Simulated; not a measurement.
# Layer-resolved density of states of Ca/Cr(100)

The density of states of Ca/Cr(100), projected onto the atoms of each layer (LDA, 5 × 5 k-points in the plane). Symbols along the top name the layers, the dashed line is the Fermi level. The brightest or darkest 1 % of values share one colour.

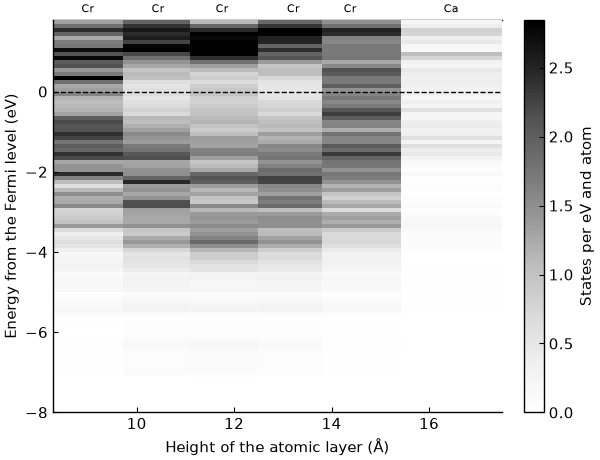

The filled Ca states in this window gather around −1.2 eV: 62 % of them lie within 0.75 eV of it. Within 1 eV of the Fermi level the Cr layers at 9.0 and 14.4 Å have the most states, 1.76 per eV and atom, and the Ca layer at 16.5 Å (one atom a cell, where full layers have four) the fewest, 0.40. There is one Ca atom to 33.2 Å² of surface. Ca sits on the upper face alone, in hollows; whether it would rather sit elsewhere isn't told here. The lower face is bare. Only some of the empty bands were computed, so the map stops below the last of them and may lack states near its top.

The run (relaxation of atoms and DOS, LDA, spin-polarised, CaCr20, 21 atoms, k-mesh 5×5×1, cutoff 420 eV) took 18 min on 4 threads of Intel Xeon Platinum 8259CL at 2.50GHz (Skylake/Cascade Lake), shared host.
